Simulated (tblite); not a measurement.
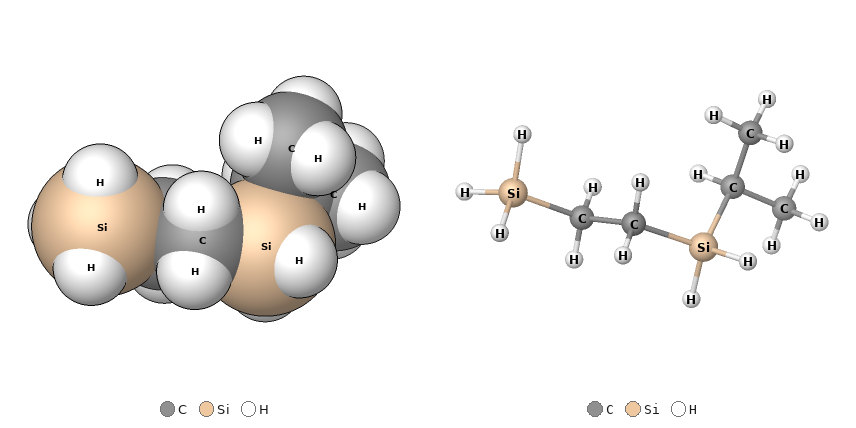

The same structure drawn twice, from different directions.

The computed structure is the end point of a GFN2-xTB optimisation. A GFN2-xTB frequency run at this geometry shows a minimum.

Describe the molecule.

It has 23 atoms: 5 carbon, 16 hydrogen and 2 silicon (C5H16Si2). As SMILES it reads `CC(C)[SiH2]CC[SiH3]`. It has no ring. Among its groups: Si–H bond. The point group is C1. Coordination: 5 C tetrahedral; 2 Si tetrahedral.

The GFN2-xTB harmonic vibrations run behind this (23 atoms in its input) took 1.4 s on one thread of Intel Xeon at 2.7 GHz, with a peak memory of 0.18 GiB. The host was shared with other jobs, which can slow a run.
